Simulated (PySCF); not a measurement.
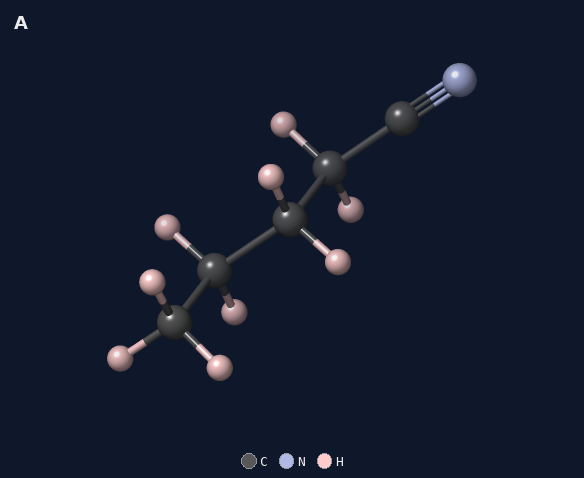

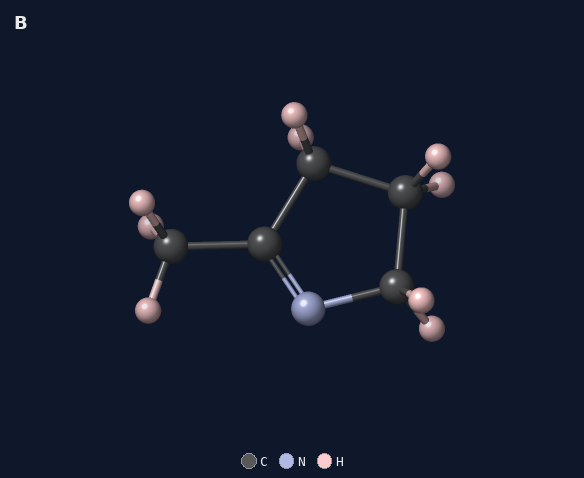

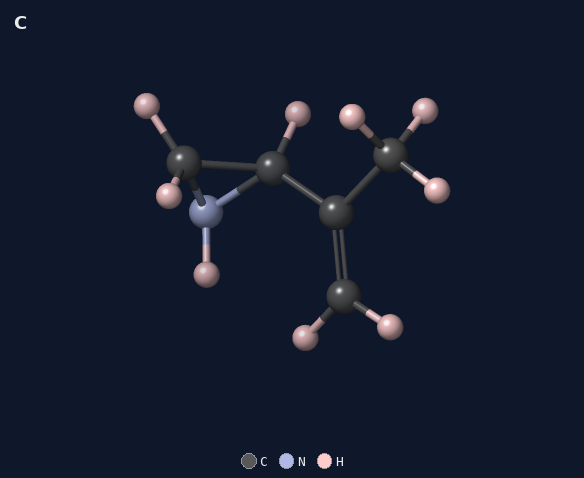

3 stationary structures of one formula. Geometries: PBE0-D3(BJ)/def2-SVP. Electronic energies: PBE0-D3(BJ)/def2-SVP (PySCF 2.14.0), without zero-point energy. No frequency run is at hand to confirm each as a minimum. Each is one conformer, not always the lowest.

### Are they conformers, stereoisomers or constitutional isomers?

They are constitutional isomers of C5H9N: A `CCCCC#N`, B `CC1=NCCC1`, C `C=C(C)[C@@H]1CN1`.

### Which structure is the most stable?

B is lowest; A lies 5.9 kcal/mol above it, C lies 36.2 kcal/mol above it.

Timing: 3 timed runs behind this (PBE0-D3(BJ)/def2-SVP geometry optimisation; inputs of 15 atoms) needed 16 to 60 s of wall time each, on one thread (processor not recorded).
